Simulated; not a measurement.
**I(V) of Cr(100) / 5.25 Å vacuum / Cr(100)**

How does Cr(100) / 5.25 Å vacuum / Cr(100) conduct as the bias rises, and where does the voltage fall?

Main program and level: unnamed code; plane-wave DFT, PBE, PAW files; density and current solved under bias between two reservoirs (Landauer), atoms on ideal sites; PAW set soft_1, in the first sound run; inputs show where later runs differ.

### Step 1. Starting point

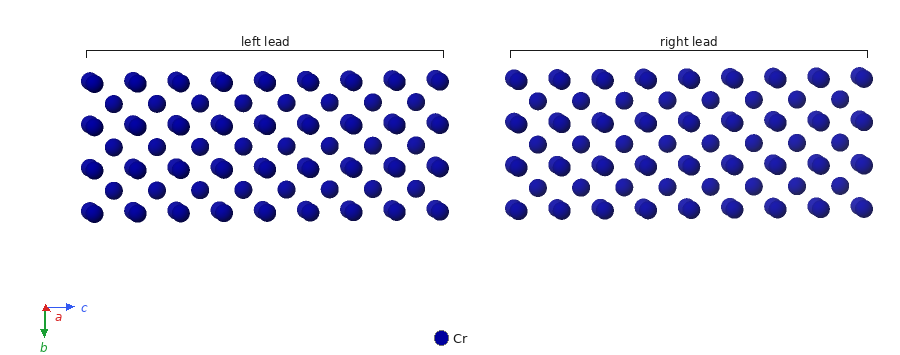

Start, viewed from the side, with the c axis across the page; chromium blue. 1×3×1 cells are drawn. Some periodic images of atoms are drawn too.

The cell holds 34 atoms: 34 Cr. Its edges and angles: a = 2.884 Å, b = 2.884 Å, c = 65.392 Å, α = 90.0°, β = 90.0°, γ = 90.0°. It derives from Cr. Regions: left lead, 17 atoms (17 Cr); right lead, 17 atoms (17 Cr). Vacuum lies along c.

### Step 2. Under bias

The density is solved on a 7×7 mesh with one point along the slab's normal, since vacuum closes the cell; the transmission takes a finer 14×14 mesh, because tunnelling weighs small parts of the zone. The current is taken at 300 K, and the energy step of 0.036 eV resolves that Fermi function; the density is filled with the wider smearing of 0.1 eV, which the coarser mesh needs. The outer part of each lead acts as a reservoir.

input.yaml

```yaml
crystal:
  lattice:
    - [2.8839, 0.0, 0.0]
    - [0.0, 2.8839, 0.0]
    - [0.0, 0.0, 65.3924]
  atoms:
    - { symbol: Cr, position: [0.0, 0.0, 0.1070460787] }
    - { symbol: Cr, position: [0.5, 0.5, 0.1290968064] }
    - { symbol: Cr, position: [0.0, 0.0, 0.151147534] }
    - { symbol: Cr, position: [0.5, 0.5, 0.1731982616] }
    - { symbol: Cr, position: [0.0, 0.0, 0.1952489892] }
    - { symbol: Cr, position: [0.5, 0.5, 0.2172997168] }
    - { symbol: Cr, position: [0.0, 0.0, 0.2393504444] }
    - { symbol: Cr, position: [0.5, 0.5, 0.261401172] }
    - { symbol: Cr, position: [0.0, 0.0, 0.2834518996] }
    - { symbol: Cr, position: [0.5, 0.5, 0.3055026272] }
    - { symbol: Cr, position: [0.0, 0.0, 0.3275533548] }
    - { symbol: Cr, position: [0.5, 0.5, 0.3496040824] }
    - { symbol: Cr, position: [0.0, 0.0, 0.37165481] }
    - { symbol: Cr, position: [0.5, 0.5, 0.3937055376] }
    - { symbol: Cr, position: [0.0, 0.0, 0.4157562653] }
    - { symbol: Cr, position: [0.5, 0.5, 0.4378069929] }
    - { symbol: Cr, position: [0.0, 0.0, 0.4598577205] }
    - { symbol: Cr, position: [0.0, 0.0, 0.5401422795] }
    - { symbol: Cr, position: [0.5, 0.5, 0.5621930071] }
    - { symbol: Cr, position: [0.0, 0.0, 0.5842437347] }
    - { symbol: Cr, position: [0.5, 0.5, 0.6062944624] }
    - { symbol: Cr, position: [0.0, 0.0, 0.62834519] }
    - { symbol: Cr, position: [0.5, 0.5, 0.6503959176] }
    - { symbol: Cr, position: [0.0, 0.0, 0.6724466452] }
    - { symbol: Cr, position: [0.5, 0.5, 0.6944973728] }
    - { symbol: Cr, position: [0.0, 0.0, 0.7165481004] }
    - { symbol: Cr, position: [0.5, 0.5, 0.738598828] }
    - { symbol: Cr, position: [0.0, 0.0, 0.7606495556] }
    - { symbol: Cr, position: [0.5, 0.5, 0.7827002832] }
    - { symbol: Cr, position: [0.0, 0.0, 0.8047510108] }
    - { symbol: Cr, position: [0.5, 0.5, 0.8268017384] }
    - { symbol: Cr, position: [0.0, 0.0, 0.848852466] }
    - { symbol: Cr, position: [0.5, 0.5, 0.8709031936] }
    - { symbol: Cr, position: [0.0, 0.0, 0.8929539213] }
kpoints:
  mp_grid: { grid: [7, 7, 1] }
hamiltonian:
  xc: pbe
  pseudopotentials: { kind: paw, paw: { folder: soft_1 } }
scf:
  occupations: { method: fermi_dirac, width: 0.1 }
  max_iter: 80
output:
  current_voltage:
    leads: [[7, 9], [24, 26]]
    bias: [0.3, 0.6, 1.0, 1.5, 2.0]
    kmesh: [14, 14]
    de: 0.036
    electrode_ends: [16, 17]
  write_potential: true
  write_density: true
  volumetric_format: npy
  elf: true
```

Command:

```console
$ dft run input.yaml --threads 4 --pin off --max-ram 15360MiB --backend cpu --events-out ev --progress --plain --runs-dir out
```

Numbers of over 12 decimals in the logs are rounded to 6 here.

The log of the run:

```text
Engine: dft, aarch64-unknown-linux-gnu
Pseudopotentials: kind: paw
Pseudopotential: Cr, paw, valence charge 14, recommended cutoff 420 eV (normal), soft_1/Cr.paw
Functional definition: PBE
  parameter kappa = 0.804
  parameter beta = 0.066725
  exchange = pbe_x(kappa = kappa, mu = beta*pi^2/3)
  correlation = pbe_c(beta = beta)
Crystal: 34 atoms, lattice volume = 543.861 Å³
Basis set: ecut = 420 eV, 10567 PW (Γ)
Bands: 286, of which v1, the nominal top of the filled ones, is band 238 counted from 1 (237 counted from 0)
Symmetry: 16 space group operations
Space group: P4/mmm (ITA 123), of the structure as read, at distance tolerance 8.2e-5 Å
k-points: 10 of 49
Non-local potential: Cr, projectors of the file, l = 0: 3, l = 1: 2, l = 2: 3, l = 3: 1
PAW form: soft (Blöchl's): semilocal exchange-correlation on the pseudo side does not see the compensation charge
PAW one-centre angular grid: Cr, 590 points (default); XC on 64 Gauss nodes
Initial density: superposition of atomic densities (neutral atoms: chi_scale 0, normalization atom)
Initial wavefunctions: pseudopotential atomic-orbital guess
Functional: x = pbe(κ = 0.804, μ = 0.219515), c = pbe(β = 0.066725)
SCF iter   1: F=—  HF=-114900.499372 eV  |F-HF|=—  |Δ(HF+E_count)|=         —  Δρ=2.28e-1  dr2=1.10e3  ethr=3.10e-3  ⟨swp⟩=8.1  Hψ=11856  notcnv=0
preconditioner: auto → LDOS  [metal: Δε(μ)=0.015 eV  Ē_g=4.260 eV  σ=0.100 eV  W_gap=0.04  n_scr=186 (ndim 8)  ℏωp=22.7 eV  f_vac=0.212  D(μ)=29.15/eV (n_scr^D=288)  β→1.0]
SCF iter   2: F=—  HF=-115035.249177 eV  |F-HF|=—  |Δ(HF+E_count)|=    1.35e2  Δρ=4.62e-1  dr2=3.13e3  ethr=3.10e-3  ⟨swp⟩=13.1  Hψ=17848  notcnv=0  defer=4  recentre
SCF iter   3: F=—  HF=-114840.145282 eV  |F-HF|=—  |Δ(HF+E_count)|=    1.95e2  Δρ=9.33e-2  dr2=2.37e2  ethr=3.10e-3  ⟨swp⟩=6.4  Hψ=10723  notcnv=0  defer=1
SCF iter   4: F=—  HF=-114835.960721 eV  |F-HF|=—  |Δ(HF+E_count)|=    4.18e0  Δρ=3.48e-2  dr2=1.16e1  ethr=3.10e-3  ⟨swp⟩=8.6  Hψ=8840  notcnv=0  defer=6
SCF iter   5: F=—  HF=-114835.090175 eV  |F-HF|=—  |Δ(HF+E_count)|=   8.71e-1  Δρ=1.40e-2  dr2=1.26e1  ethr=2.44e-3  ⟨swp⟩=4.7  Hψ=5618  notcnv=0  defer=4
SCF iter   6: F=—  HF=-114835.138458 eV  |F-HF|=—  |Δ(HF+E_count)|=   4.83e-2  Δρ=1.51e-2  dr2=4.25e0  ethr=2.44e-3  ⟨swp⟩=3.7  Hψ=4459  notcnv=0  defer=1
SCF iter   7: F=—  HF=-114835.032983 eV  |F-HF|=—  |Δ(HF+E_count)|=   1.05e-1  Δρ=5.15e-3  dr2=1.77e0  ethr=8.93e-4  ⟨swp⟩=6.7  Hψ=5679  notcnv=0  defer=9
SCF iter   8: F=—  HF=-114835.034485 eV  |F-HF|=—  |Δ(HF+E_count)|=   1.50e-3  Δρ=2.80e-3  dr2=4.24e-1  ethr=3.73e-4  ⟨swp⟩=2.4  Hψ=3797  notcnv=0
SCF iter   9: F=—  HF=-114835.036209 eV  |F-HF|=—  |Δ(HF+E_count)|=   1.72e-3  Δρ=1.23e-3  dr2=2.81e-2  ethr=8.90e-5  ⟨swp⟩=1.8  Hψ=3389  notcnv=0
SCF iter  10: F=—  HF=-114835.039931 eV  |F-HF|=—  |Δ(HF+E_count)|=   3.72e-3  Δρ=1.40e-3  dr2=5.01e-2  ethr=5.90e-6  ⟨swp⟩=3.0  Hψ=4221  notcnv=0  defer=3
SCF iter  11: F=—  HF=-114835.039991 eV  |F-HF|=—  |Δ(HF+E_count)|=   6.07e-5  Δρ=6.77e-4  dr2=2.14e-2  ethr=5.90e-6  ⟨swp⟩=1.8  Hψ=3234  notcnv=0  defer=1
SCF iter  12: F=—  HF=-114835.040040 eV  |F-HF|=—  |Δ(HF+E_count)|=   4.86e-5  Δρ=2.70e-4  dr2=7.73e-4  ethr=4.49e-6  ⟨swp⟩=1.8  Hψ=3108  notcnv=0
SCF iter  13: F=—  HF=-114835.039976 eV  |F-HF|=—  |Δ(HF+E_count)|=   6.46e-5  Δρ=1.02e-4  dr2=7.67e-5  ethr=1.62e-7  ⟨swp⟩=2.8  Hψ=4226  notcnv=0
SCF iter  14: F=—  HF=-114835.039633 eV  |F-HF|=—  |Δ(HF+E_count)|=   3.42e-4  Δρ=2.84e-5  dr2=1.72e-5  ethr=1.61e-8  ⟨swp⟩=3.2  Hψ=4574  notcnv=0
SCF iter  15: F=—  HF=-114835.039633 eV  |F-HF|=—  |Δ(HF+E_count)|=   3.23e-7  Δρ=1.48e-5  dr2=6.22e-6  ethr=3.60e-9  ⟨swp⟩=2.5  Hψ=4151  notcnv=0
SCF iter  16: F=—  HF=-114835.039634 eV  |F-HF|=—  |Δ(HF+E_count)|=   1.41e-7  Δρ=9.14e-6  dr2=1.29e-6  ethr=1.31e-9  ⟨swp⟩=2.2  Hψ=3835  notcnv=0
SCF iter  17: F=—  HF=-114835.039634 eV  |F-HF|=—  |Δ(HF+E_count)|=   1.85e-8  Δρ=4.83e-6  dr2=6.78e-7  ethr=2.72e-10  ⟨swp⟩=3.2  Hψ=4292  notcnv=0
SCF iter  18: F=—  HF=-114835.039634 eV  |F-HF|=—  |Δ(HF+E_count)|=   4.42e-9  Δρ=1.84e-6  dr2=1.34e-7  ethr=1.43e-10  ⟨swp⟩=2.1  Hψ=3547  notcnv=0
SCF iter  19: F=-114835.039634 eV  HF=-114835.039634 eV  |F-HF|=2.61e-8  |Δ(HF+E_count)|=   1.31e-8  Δρ=1.20e-6  dr2=3.06e-8  ethr=2.10e-11  ⟨swp⟩=14.4  Hψ=7766  notcnv=0
SCF 1 converged in 19 iterations: F = -114835.039634 eV  dr2 = 3.06e-8
  greatest PAW one-centre occupation: 1.000 electrons in one spin orbital (limit 2), on the Cr atom at site 21 (counted from 0), in its partial waves of l = 0
bias +0 V, iteration  1: dr2 7.11e-3 eV, mean Fermi level 13.0093 eV
bias +0 V, iteration  2: dr2 3.94e-3 eV, mean Fermi level 13.0127 eV
bias +0 V, iteration  3: dr2 9.82e-4 eV, mean Fermi level 13.0104 eV
bias +0 V, iteration  4: dr2 2.23e-4 eV, mean Fermi level 13.0108 eV
bias +0 V, iteration  5: dr2 7.84e-6 eV, mean Fermi level 13.0112 eV
bias +0 V, iteration  6: dr2 5.33e-7 eV, mean Fermi level 13.0113 eV
bias +0 V, iteration  7: dr2 2.33e-7 eV, mean Fermi level 13.0113 eV
bias +0 V, iteration  8: dr2 3.80e-8 eV, mean Fermi level 13.0114 eV
bias +0.3 V, iteration  1: dr2 4.25e2 eV, mean Fermi level 13.0083 eV
bias +0.3 V, iteration  2: dr2 7.88e1 eV, mean Fermi level 13.0148 eV
bias +0.3 V, iteration  3: dr2 4.67e0 eV, mean Fermi level 13.0065 eV
bias +0.3 V, iteration  4: dr2 1.23e-1 eV, mean Fermi level 13.0151 eV
bias +0.3 V, iteration  5: dr2 2.86e-2 eV, mean Fermi level 13.0139 eV
bias +0.3 V, iteration  6: dr2 5.79e-3 eV, mean Fermi level 13.0134 eV
bias +0.3 V, iteration  7: dr2 4.64e-4 eV, mean Fermi level 13.0135 eV
bias +0.3 V, iteration  8: dr2 2.03e-5 eV, mean Fermi level 13.0135 eV
bias +0.3 V, iteration  9: dr2 8.32e-6 eV, mean Fermi level 13.0135 eV
bias +0.3 V, iteration 10: dr2 1.10e-6 eV, mean Fermi level 13.0135 eV
bias +0.3 V, iteration 11: dr2 1.98e-7 eV, mean Fermi level 13.0135 eV
bias +0.3 V, iteration 12: dr2 9.99e-8 eV, mean Fermi level 13.0135 eV
bias +0.6 V, iteration  1: dr2 2.67e-1 eV, mean Fermi level 13.0167 eV
bias +0.6 V, iteration  2: dr2 3.02e-2 eV, mean Fermi level 13.0173 eV
bias +0.6 V, iteration  3: dr2 1.23e-2 eV, mean Fermi level 13.0167 eV
bias +0.6 V, iteration  4: dr2 1.31e-3 eV, mean Fermi level 13.0169 eV
bias +0.6 V, iteration  5: dr2 1.31e-4 eV, mean Fermi level 13.0169 eV
bias +0.6 V, iteration  6: dr2 3.27e-5 eV, mean Fermi level 13.0169 eV
bias +0.6 V, iteration  7: dr2 1.95e-5 eV, mean Fermi level 13.0169 eV
bias +0.6 V, iteration  8: dr2 6.78e-6 eV, mean Fermi level 13.0169 eV
bias +0.6 V, iteration  9: dr2 1.51e-6 eV, mean Fermi level 13.0169 eV
bias +0.6 V, iteration 10: dr2 2.55e-7 eV, mean Fermi level 13.0169 eV
bias +0.6 V, iteration 11: dr2 2.52e-8 eV, mean Fermi level 13.0169 eV
bias +1 V, iteration  1: dr2 9.49e-2 eV, mean Fermi level 13.0190 eV
bias +1 V, iteration  2: dr2 2.52e-2 eV, mean Fermi level 13.0195 eV
bias +1 V, iteration  3: dr2 7.22e-3 eV, mean Fermi level 13.0192 eV
bias +1 V, iteration  4: dr2 2.59e-3 eV, mean Fermi level 13.0190 eV
bias +1 V, iteration  5: dr2 3.52e-4 eV, mean Fermi level 13.0188 eV
bias +1 V, iteration  6: dr2 9.16e-5 eV, mean Fermi level 13.0187 eV
bias +1 V, iteration  7: dr2 3.27e-5 eV, mean Fermi level 13.0187 eV
bias +1 V, iteration  8: dr2 3.91e-6 eV, mean Fermi level 13.0188 eV
bias +1 V, iteration  9: dr2 9.87e-7 eV, mean Fermi level 13.0188 eV
[...]
bias +2 V, iteration  4: dr2 2.03e-2 eV, mean Fermi level 13.0257 eV
bias +2 V, iteration  5: dr2 1.78e-3 eV, mean Fermi level 13.0254 eV
bias +2 V, iteration  6: dr2 1.97e-3 eV, mean Fermi level 13.0253 eV
bias +2 V, iteration  7: dr2 2.97e-4 eV, mean Fermi level 13.0254 eV
bias +2 V, iteration  8: dr2 1.19e-4 eV, mean Fermi level 13.0255 eV
bias +2 V, iteration  9: dr2 3.92e-5 eV, mean Fermi level 13.0254 eV
bias +2 V, iteration 10: dr2 9.82e-6 eV, mean Fermi level 13.0254 eV
bias +2 V, iteration 11: dr2 1.83e-6 eV, mean Fermi level 13.0254 eV
bias +2 V, iteration 12: dr2 4.04e-7 eV, mean Fermi level 13.0254 eV
bias +2 V, iteration 13: dr2 1.71e-7 eV, mean Fermi level 13.0254 eV
bias +2 V, iteration 14: dr2 1.07e-7 eV, mean Fermi level 13.0254 eV
bias +2 V, iteration 15: dr2 1.33e-8 eV, mean Fermi level 13.0254 eV
transmission: 111 of 1044 steps passed
transmission: 211 of 1044 steps passed
[...]
transmission: 1044 of 1044 steps passed
WARN: The output density's exchange-correlation potential varies sharply where the density is thin. Do not read a vacuum level from v_tot or v_xc, or from such a field of the output density. On a cell that repeats whose density bears no net charge and no dipole along the vacuum's axis use v_es (v_loc + v_h of the components); under efield.dipole_correction with no amplitude use v_es + v_field, which holds any externa [...]
SCF converged after 19 iterations
Free energy (F): -114835.039634 eV
Harris-Foulkes:  -114835.039634 eV  (|F-HF|=2.61e-8)
Internal energy: -114833.814676 eV  (E = F + TS)
E sigma→0 (E₀):  -114834.427155 eV
Entropy (-TS):   -1.224958 eV (-36.028 meV/atom)
Fermi energy:    13.009633 eV
--- Per-component energies (eV) ---
  E_band       = -7920.919039
  E_kinetic    = 10260.868337
  E_local      = -822039.421867  (includes V_loc(G=0)·N_el)
  E_nonlocal   = 1430.129991
  E_hartree    = 408299.812643
  E_xc         = -3934.310245
  E_vxc        = -5006.963738  (∫ρ·V_xc dr)
  E_paw        = -41426.284575  (= ΣΔE_a)
  E_vpaw       = -9165.014073  (= ΣTr[D̂ρ^β])
  E_aug_tail   = 0.029928  (compensation charges beyond the density's cutoff)
  E_ewald      = 332575.361111
  E_smearing   = -1.224958  (= −TS)
  E_closure    = -0.000000  (closes the sum)
  Σ components = -114835.039634   (vs F -114835.039634, Δ=0.00e0)
--- Band table (eV; the first three rows and the last of 10) ---
  k-point 0: bands = [... 234 lower, 12.7336, 12.7561, 12.7562, 12.7724, 12.7724, 12.7726, 12.7726, 12.8320, ... 44 higher]
  k-point 1: bands = [... 234 lower, 12.9089, 13.0130, 13.0131, 13.0176, 13.0185, 13.0275, 13.0275, 13.0911, ... 44 higher]
  k-point 2: bands = [... 234 lower, 12.9389, 12.9389, 12.9397, 12.9398, 13.1093, 13.1113, 13.2771, 13.2772, ... 44 higher]
  k-point 9: bands = [... 234 lower, 13.9064, 13.9129, 13.9208, 13.9208, 13.9209, 13.9217, 13.9291, 13.9337, ... 44 higher]
--- Current–voltage curve ---
  leads      : [7, 9] from 7.00 to 30.07 and [24, 26] from 35.32 to 58.39 Å, reservoirs outside 21.68 and 43.71
  electrodes : end at 30.07 and 35.32 Å
  density    : 596 bands, filled at a thermal energy of 1.000e-1 eV; current at 300 K
  bias (V)   current (A)   every other point   every other energy   edges, levels   drop (V)   electrons moved   misfit (meV)   iterations
        +0      0.0000e0            0.0000e0             0.0000e0        0.0000e0     +0.000            0.00e0           27.4   8
      +0.3     2.1990e-6           1.9851e-6            2.1912e-6       5.4996e-8     +0.279           2.11e-3           30.3   12
      +0.6     3.3933e-6           2.6772e-6            3.4195e-6       8.9336e-8     +0.568           4.97e-3           30.9   11
        +1     5.1182e-6           4.1052e-6            5.1387e-6       2.6008e-7     +0.952           1.03e-2           35.9   12
      +1.5     7.3745e-6           5.5891e-6            7.3903e-6       3.0840e-7     +1.417           2.16e-2           42.2   14
        +2     9.4995e-6           7.3174e-6            9.4732e-6       5.2338e-7     +1.896           3.20e-2           47.6   15
  At 0 V the conductance is 8.5127e-6 S, 1.0235e14 S/m².
```

Wall time 59 min (4 threads of Arm Neoverse V1, shared host); peak memory 9 GiB; 3.7 h of CPU time.

This run has no spin polarisation, although Cr can carry a moment.

This step gave:

```yaml
free_energy: -114835.0396 eV
energy_at_zero_smearing: -114834.4272 eV
fermi_energy: 13.01 eV
conductance_at_0_v: 1.02e14 S/m²
conductance_at_0_v_per_cell: 0.1099 G₀
current_at_0p3_v: 2.20e-6 A
voltage_drop_at_0p3_v: 0.2794 V
current_at_0p6_v: 3.39e-6 A
voltage_drop_at_0p6_v: 0.5681 V
current_at_1_v: 5.12e-6 A
voltage_drop_at_1_v: 0.9522 V
current_at_1p5_v: 7.37e-6 A
voltage_drop_at_1p5_v: 1.417 V
current_at_2_v: 9.50e-6 A
voltage_drop_at_2_v: 1.896 V
cell_area: 8.317 Å²
```

Cell area 8.317 Å². Table of current through one cell, I by bias:

```csv
bias (V),"current through one cell, I (μA)"
0.000,0
0.300,2.20
0.600,3.39
1.000,5.12
1.500,7.37
2.000,9.50
```

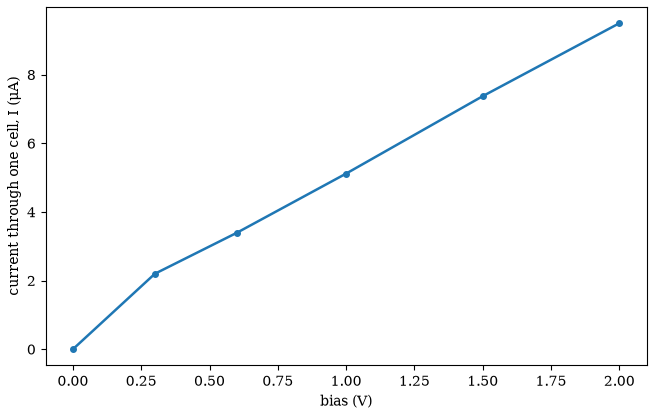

Current through one cell, I, plotted against bias.

Curves for up to five of the biases; the window between the two Fermi levels is ±V/2. Table of transmission per spin, zone mean by energy, zero at the mean Fermi level; read off at these points:

```csv
energy (eV),0 V,0.3 V,0.6 V,1.5 V,2 V
-1.20,-,-,-,-,0.00288
-1.00,-,-,-,0.00468,0.00209
-0.97,-,-,-,0.0332,0.00210
-0.80,-,-,-,0.0190,0.00422
-0.60,-,-,-,0.0341,0.0276
-0.40,-,0.0392,0.0503,0.0870,0.0523
-0.32,-,0.0579,0.0404,0.133,0.0981
-0.25,0.102,0.0454,0.0460,0.0928,0.141
-0.20,0.0806,0.0529,0.0593,0.0754,0.163
-0.07,0.122,0.0752,0.0601,0.0640,0.0871
0.00,0.104,0.0938,0.0897,0.0734,0.0685
0.20,0.179,0.147,0.103,0.0632,0.0534
0.40,-,0.174,0.157,0.0490,0.0431
0.47,-,-,0.168,0.0381,0.0970
0.60,-,-,-,0.0744,0.0858
0.80,-,-,-,0.0774,0.0959
1.00,-,-,-,0.132,0.100
1.20,-,-,-,-,0.134
```

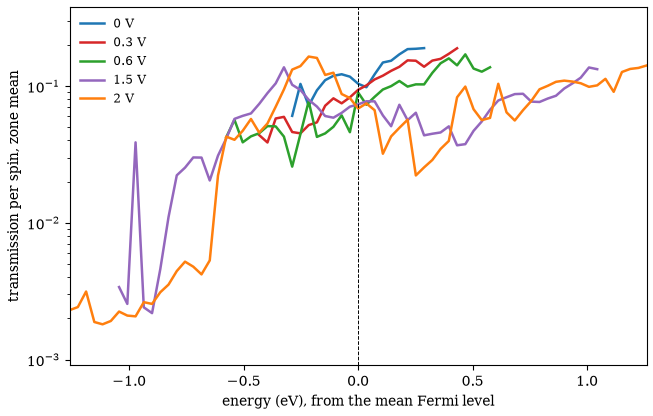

Transmission per spin, zone mean, plotted against energy.

Open channels of the leads at 0 V, zone mean against energy, zero at the Fermi level:

```csv
energy (eV),channels left,channels right
-0.288,1.23,1.23
-0.252,1.19,1.19
-0.216,1.23,1.23
-0.180,1.23,1.23
-0.144,1.23,1.23
-0.108,1.21,1.21
-0.072,1.26,1.26
-0.036,1.26,1.26
0.000,1.34,1.34
0.036,1.34,1.34
0.072,1.36,1.36
0.108,1.44,1.44
0.144,1.52,1.52
0.180,1.56,1.56
0.216,1.56,1.56
0.252,1.64,1.64
0.288,1.72,1.72
```

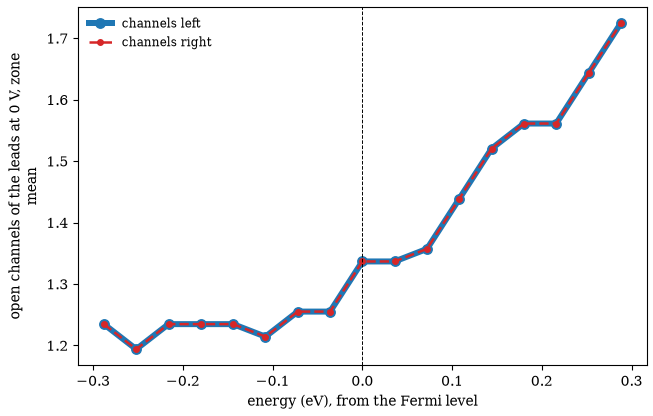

Open channels of the leads at 0 V, zone mean, plotted against energy.

The Hartree potential energy less that at 0 V, planar mean (0.3 V) oscillates, so the rows of the table below give means over windows of 10 Å about each position, cut where the curve ends. Its maxima inside the range that stand out by 2 % of the span (Å: eV): 5.8: 0.155, 30.3: 0.145, 36.8: -0.129. Its minima: 29.0: 0.120, 35.1: -0.143, 59.4: -0.151.

The Hartree potential energy less that at 0 V, planar mean by z; means over each step:

```csv
z (Å),0.3 V (eV),0.6 V (eV),1 V (eV),1.5 V (eV),2 V (eV)
0,0.0767,0.155,0.258,0.388,0.523
10,0.152,0.305,0.506,0.758,1.01
20,0.144,0.293,0.489,0.728,0.976
30,0.0616,0.120,0.207,0.318,0.412
40,-0.135,-0.276,-0.461,-0.689,-0.923
50,-0.143,-0.287,-0.483,-0.726,-0.967
60,-0.117,-0.232,-0.388,-0.582,-0.772
```

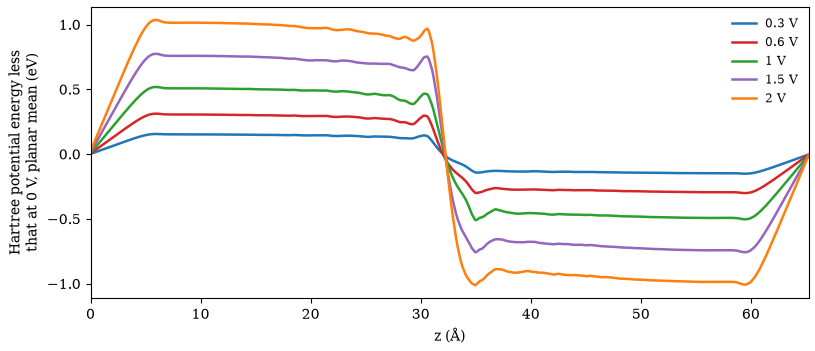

Hartree potential energy less that at 0 V, planar mean, plotted against z.

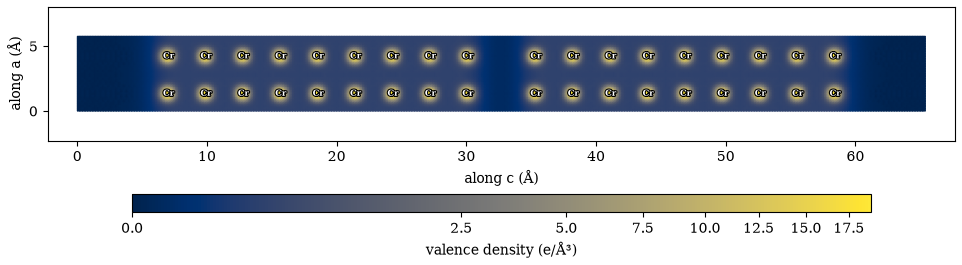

Valence density in the ca plane at fractional y = 0.000, with atoms of Cr within 0.2 Å of it. It is the smooth field of the valence electrons, not physical close to the nuclei. The map starts off the cell's origin, so that atoms lie inside it. The colour scale is stretched toward low values.

(Continued in part 2 of 2.)

[Logs are printed without paths, hosts, clocks, repeated set-up lines and the standing remarks that a program may print on its own settings, such as how far it seeks lower states.]

[Hosts, paths, dates, database ids (printed as entryN), source tags and the programs' standing remarks are cut or masked in the printed files.]
